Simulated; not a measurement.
**Geometry relaxation, with input and output: C2H6AlF**

System: C2H6AlF, SMILES [CH3][Al]([CH3])[F].
Method: r2SCAN/def2-SVP, RKS.

The geometry comes from this level: PBE0-D4/def2-TZVP. Figures and captions count atoms from 1; the log counts them from 0 in places.

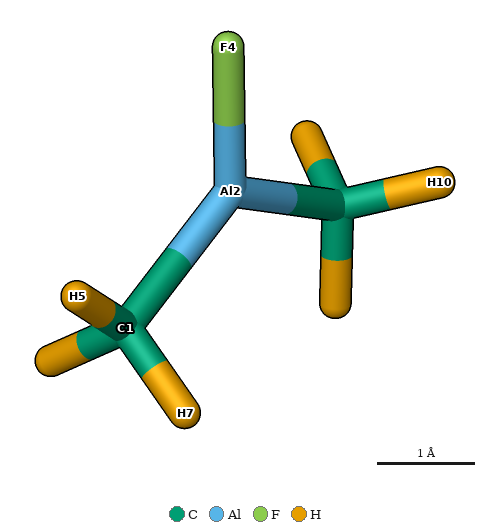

Figure 1. The starting structure (stick view, seen at a tilt; atoms are numbered from 1 in the order of the input). Sticks mark near contacts. Bond lengths as drawn: Al–C 1.94 Å, Al–F 1.66 Å and C–H 1.09 to 1.10 Å.

## Input file
```yaml
crystal:
  periodic: [false, false, false]
  atoms:
    - {symbol: C, position_ang: [-0.566700, 1.412600, -0.858500]}
    - {symbol: Al, position_ang: [-0.288600, -0.445300, -0.364300]}
    - {symbol: C, position_ang: [0.794700, -1.093100, 1.112200]}
    - {symbol: F, position_ang: [-1.047300, -1.600600, -1.281300]}
    - {symbol: H, position_ang: [-1.184400, 1.517100, -1.752900]}
    - {symbol: H, position_ang: [-1.054000, 1.963400, -0.046800]}
    - {symbol: H, position_ang: [0.387100, 1.917300, -1.043800]}
    - {symbol: H, position_ang: [0.189400, -1.676700, 1.813200]}
    - {symbol: H, position_ang: [1.269800, -0.283800, 1.672000]}
    - {symbol: H, position_ang: [1.583200, -1.762300, 0.753400]}
basis:
  gaussian:
    orbitals: def2-SVP
hamiltonian:
  xc: r2scan
relax: {}
```

Hardware: 1 thread of Intel Xeon @ 2.90GHz (Ice Lake), 64 GiB of memory available, shared host.

Launched with:
```bash
dft run job.yaml --threads 1 --pin off --max-ram 3480MiB --events-out events.jsonl --progress --plain --runs-dir runs
```

## Log
```
The last accepted step is kept in runs//last_step.txt (removed where the run ends without a failure and the disk answers)
Functional definition: r2SCAN
  name "r2SCAN"
  parameter k0 = 0.174
  parameter k1 = 0.065
  parameter a1 = 4.9479
  exchange = r2scan_x(k0 = k0, k1 = k1, a1 = a1)
  correlation = r2scan_c
1005 factors; their error is unknown
mean field evaluation 1: about -11465.9858 eV, gradient 7.6e1 eV
mean field evaluation 2: about -11456.0419 eV, gradient 9.8e1 eV
mean field evaluation 4: about -11479.0920 eV, gradient 5.2e0 eV
mean field evaluation 8: about -11479.1539 eV, gradient 1.2e-1 eV
mean field evaluation 16: about -11479.1083 eV, gradient 7.3e-5 eV
mean field -11479.10832753 eV, -421.8494502176 hartree, gradient 6.6e-6 eV, S^2 0.000000; 0 other end points of the search recorded, 0 dependent functions left out
the calculation of the forces begins
reference -11479.10833907 eV, -421.8494506416 hartree; 20, 20 occupied and 70, 70 virtual orbitals, 1005 factors
relax step   1: F+E_penalty+E_count = -11479.10832753 eV  Δ(F+E_penalty+E_count) = +0.000e0 eV  max|allowed force component| = 3.648e-1 eV/Å  Δτ_max = 0.0000 Å  (27 SCF iters, accepted)
these checks for a lower state are left out or cut short: starts, cluster_reference, orbital_swaps, neighbouring_geometries, increment
1005 factors; their error is unknown
mean field -11479.12006932 eV, -421.8498817206 hartree, gradient 2.2e-5 eV, S^2 0.000000; 0 other end points of the search recorded, 0 dependent functions left out
the calculation of the forces begins
reference -11479.12008087 eV, -421.8498821450 hartree; 20, 20 occupied and 70, 70 virtual orbitals, 1005 factors
relax step   2: F+E_penalty+E_count = -11479.12006932 eV  Δ(F+E_penalty+E_count) = -1.174e-2 eV  max|allowed force component| = 2.026e-1 eV/Å  Δτ_max = 0.0111 Å  (30 SCF iters, accepted)
these checks for a lower state are left out or cut short: starts, cluster_reference, orbital_swaps, neighbouring_geometries, increment
1005 factors; their error is unknown
mean field evaluation 32: about -11479.1223 eV, gradient 2.2e-5 eV
mean field -11479.12229577 eV, -421.8499635411 hartree, gradient 2.2e-5 eV, S^2 0.000000; 0 other end points of the search recorded, 0 dependent functions left out
the calculation of the forces begins
reference -11479.12230732 eV, -421.8499639654 hartree; 20, 20 occupied and 70, 70 virtual orbitals, 1005 factors
relax step   3: F+E_penalty+E_count = -11479.12229577 eV  Δ(F+E_penalty+E_count) = -2.226e-3 eV  max|allowed force component| = 3.014e-2 eV/Å  Δτ_max = 0.0090 Å  (30 SCF iters, accepted)
these checks for a lower state are left out or cut short: starts, cluster_reference, orbital_swaps, neighbouring_geometries, increment
1005 factors; their error is unknown
mean field -11479.12232082 eV, -421.8499644614 hartree, gradient 5.1e-6 eV, S^2 0.000000; 0 other end points of the search recorded, 0 dependent functions left out
the calculation of the forces begins
reference -11479.12233236 eV, -421.8499648857 hartree; 20, 20 occupied and 70, 70 virtual orbitals, 1005 factors
relax step   4: F+E_penalty+E_count = -11479.12232082 eV  Δ(F+E_penalty+E_count) = -2.504e-5 eV  max|allowed force component| = 5.216e-3 eV/Å  Δτ_max = 0.0013 Å  (23 SCF iters, accepted)
```

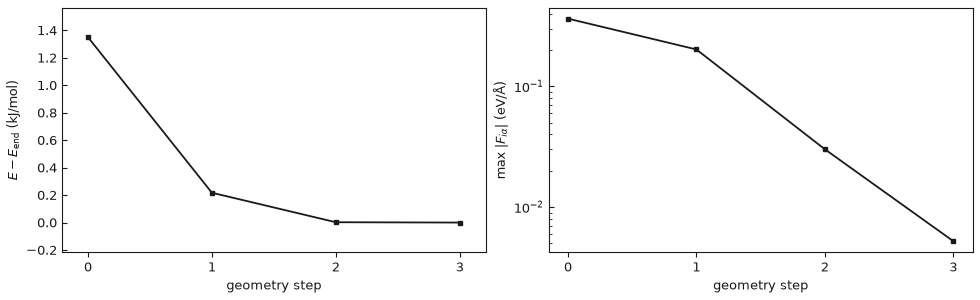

Figure 2. Progress of the relaxation, step by step (the first geometry is step 0 here and step 1 in the log).

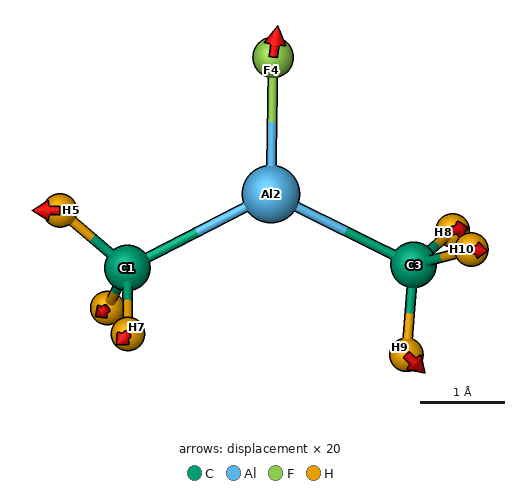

Figure 3. The starting structure with the displacements as red arrows, magnified 20 times (ball-and-stick view, seen on its broad side). The two geometries are laid on each other by the best rigid fit. The energy falls by 1.35 kJ/mol in 3 geometry steps. The largest force component goes from 0.36 to 0.0052 eV/Å. F4 moves most after the best rigid fit: 0.020 Å. Largest moves by element: F 0.020 Å, H 0.017 Å, C 0.004 Å, Al 0.003 Å. Distances before and after: Al2–F4 1.659 → 1.676 Å, C1–H5 1.092 → 1.102 Å, C1–H6 1.095 → 1.105 Å. (Atoms are counted from 1 in the order of the input.)

```
1005 factors; their error is unknown
mean field -11479.12232082 eV, -421.8499644614 hartree, gradient 5.2e-6 eV, S^2 0.000000; 1 other end points of the search recorded, 0 dependent functions left out
the calculation of the forces begins
reference -11479.12233236 eV, -421.8499648857 hartree; 20, 20 occupied and 70, 70 virtual orbitals, 1005 factors
Total energy: -11479.12233236 eV, -421.8499648857 hartree
Atom 0 at    -0.568442     1.412997    -0.861801 Å, force    -0.000832    -0.003361     0.000395 eV/Å
Atom 1 at    -0.290455    -0.447077    -0.365552 Å, force     0.005216     0.004071     0.000489 eV/Å
Atom 2 at     0.795517    -1.092335     1.113427 Å, force    -0.002490     0.000737    -0.001648 eV/Å
Atom 3 at    -1.055574    -1.616345    -1.290534 Å, force    -0.001080    -0.000907     0.000380 eV/Å
Atom 4 at    -1.191382     1.529626    -1.762825 Å, force     0.000027    -0.000211     0.000355 eV/Å
Atom 5 at    -1.057529     1.972845    -0.044718 Å, force     0.000018     0.000501    -0.000087 eV/Å
Atom 6 at     0.390998     1.927195    -1.048072 Å, force    -0.000138    -0.000719     0.000471 eV/Å
Atom 7 at     0.189641    -1.684822     1.821296 Å, force     0.000123    -0.000083     0.000118 eV/Å
Atom 8 at     1.279161    -0.284239     1.685971 Å, force    -0.000170    -0.000493     0.000287 eV/Å
Atom 9 at     1.591265    -1.769246     0.756008 Å, force    -0.000674     0.000465    -0.000760 eV/Å
Dipole moment:     0.178125     0.268178     0.217463 e Å
```

## Trajectory as extended XYZ (Å, eV, eV/Å), 4 frames, from step=1 to step=4
```
10
Properties=species:S:1:pos:R:3:forces:R:3 step=1 energy=-11479.10833
C    -0.5667    1.4126   -0.8585    0.0505  -0.3344   0.0887
Al   -0.2886   -0.4453   -0.3643    0.2062   0.3066   0.2554
C     0.7947   -1.0931    1.1122   -0.1860   0.1520  -0.2581
F    -1.0473   -1.6006   -1.2813   -0.2415  -0.3648  -0.2929
H    -1.1844    1.5171   -1.7529   -0.1816   0.0573  -0.2632
H    -1.0540    1.9634   -0.0468   -0.1309   0.1724   0.2136
H     0.3871    1.9173   -1.0438    0.2572   0.1653  -0.0532
H     0.1894   -1.6767    1.8132   -0.1540  -0.1708   0.2061
H     1.2698   -0.2838    1.6720    0.1539   0.2108   0.1858
H     1.5832   -1.7623    0.7534    0.2261  -0.1943  -0.0822
10
Properties=species:S:1:pos:R:3:forces:R:3 step=2 energy=-11479.12007
C    -0.5676    1.4127   -0.8601    0.0113  -0.1167   0.0212
Al   -0.2905   -0.4477   -0.3659    0.1301   0.1950   0.1547
C     0.7954   -1.0925    1.1131   -0.0640   0.0543  -0.0873
F    -1.0520   -1.6085   -1.2871   -0.1318  -0.2026  -0.1581
H    -1.1891    1.5234   -1.7597   -0.0483   0.0259  -0.0700
H    -1.0567    1.9692   -0.0445   -0.0368   0.0532   0.0577
H     0.3906    1.9234   -1.0462    0.0694   0.0500  -0.0154
H     0.1885   -1.6814    1.8187   -0.0371  -0.0522   0.0625
H     1.2764   -0.2829    1.6809    0.0416   0.0512   0.0509
H     1.5885   -1.7670    0.7541    0.0656  -0.0581  -0.0163
10
Properties=species:S:1:pos:R:3:forces:R:3 step=3 energy=-11479.12230
C    -0.5685    1.4130   -0.8618   -0.0006  -0.0080  -0.0028
Al   -0.2900   -0.4477   -0.3666    0.0153   0.0301   0.0246
C     0.7956   -1.0925    1.1135   -0.0043  -0.0015  -0.0064
F    -1.0560   -1.6158   -1.2905   -0.0123  -0.0214  -0.0161
H    -1.1915    1.5298   -1.7629    0.0023  -0.0005   0.0030
H    -1.0577    1.9727   -0.0446    0.0008  -0.0016   0.0000
H     0.3909    1.9274   -1.0480   -0.0005  -0.0002   0.0003
H     0.1897   -1.6847    1.8217    0.0006   0.0017  -0.0028
H     1.2791   -0.2841    1.6857    0.0001  -0.0002  -0.0004
H     1.5915   -1.7696    0.7566   -0.0015   0.0017   0.0006
10
Properties=species:S:1:pos:R:3:forces:R:3 step=4 energy=-11479.12232
C    -0.5684    1.4130   -0.8618   -0.0008  -0.0034   0.0004
Al   -0.2905   -0.4471   -0.3656    0.0052   0.0041   0.0005
C     0.7955   -1.0923    1.1134   -0.0025   0.0007  -0.0016
F    -1.0556   -1.6163   -1.2905   -0.0011  -0.0009   0.0004
H    -1.1914    1.5296   -1.7628    0.0000  -0.0002   0.0004
H    -1.0575    1.9728   -0.0447    0.0000   0.0005  -0.0001
H     0.3910    1.9272   -1.0481   -0.0001  -0.0007   0.0005
H     0.1896   -1.6848    1.8213    0.0001  -0.0001   0.0001
H     1.2792   -0.2842    1.6860   -0.0002  -0.0005   0.0003
H     1.5913   -1.7692    0.7560   -0.0007   0.0005  -0.0008
```

## Results in brief

| quantity | value |
| --- | --- |
| outcome | converged |
| total energy | −421.849965 hartree |
| basis functions | 90 |
| largest force | 0.007 eV/Å |
| SCF solution under orbital rotations | stable |
| dipole moment | 1.87 D |
| wall time | 17 s |
| peak memory | 0.16 GiB |
